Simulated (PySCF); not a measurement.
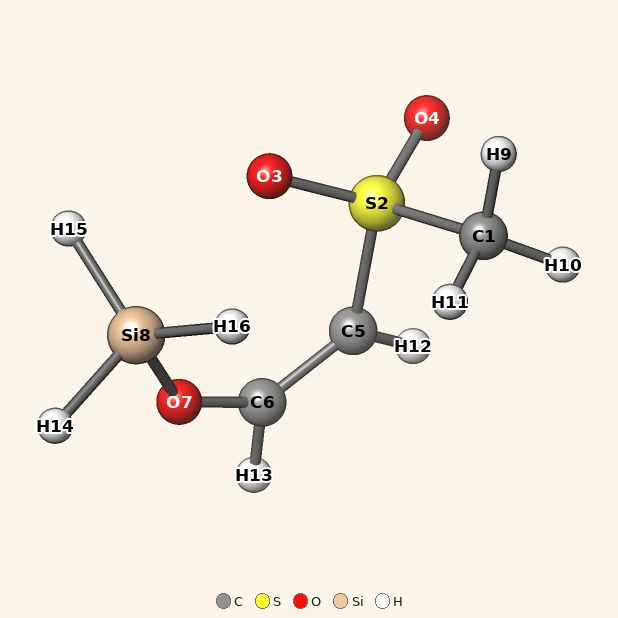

The geometry was computed by an optimisation with PBE0-D3(BJ)/def2-SVP. No frequency run is at hand to confirm it as a minimum. Properties computed with B3LYP/pcJ-1 indirect spin-spin coupling, non-relativistic, gas phase (PySCF 2.14.0). Isotopes: 13C, 1H, 17O, 33S, 29Si.

Give the spin–spin coupling constants of these pairs, with the number of bonds between them: O7/Si8, Si8/H15, Si8/H16, Si8/H14, C6/Si8, C5/Si8.

```tsv
pair	bonds apart	J (Hz)
O7, Si8	1	−32.6
Si8, H15	1	−302.5
Si8, H16	1	−262.1
Si8, H14	1	−217.4
C6, Si8	2	5.4
C5, Si8	3	−1.9
```

Cost: the B3LYP/pcJ-1 indirect spin-spin coupling run behind this (16 atoms in its input) took 80 s on one thread of Arm Neoverse V2, with a peak memory of 1.3 GiB. The host was shared, so the time is rough.
